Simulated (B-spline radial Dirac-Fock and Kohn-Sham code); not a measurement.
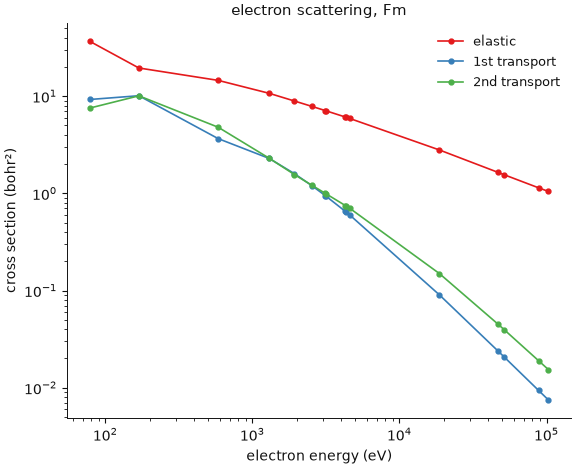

Integrated elastic and transport cross sections for electrons against energy. System: neutral Fm. Computed with a B-spline radial atomic code: Dirac partial waves in the static Dirac–Fock field with Furness–McCarthy exchange, no polarisation or absorption.

The elastic and first transport cross sections are 36.7 and 9.24 bohr² at 78.3 eV, 6.09 and 0.651 bohr² at 4.29 keV and 1.05 and 0.00748 bohr² at 103 keV. Their ratio goes from 4.0 through a lowest value of 1.9 at 169 eV and then grows to 140 as the scattering turns forward. The model is rough under about 200 eV.
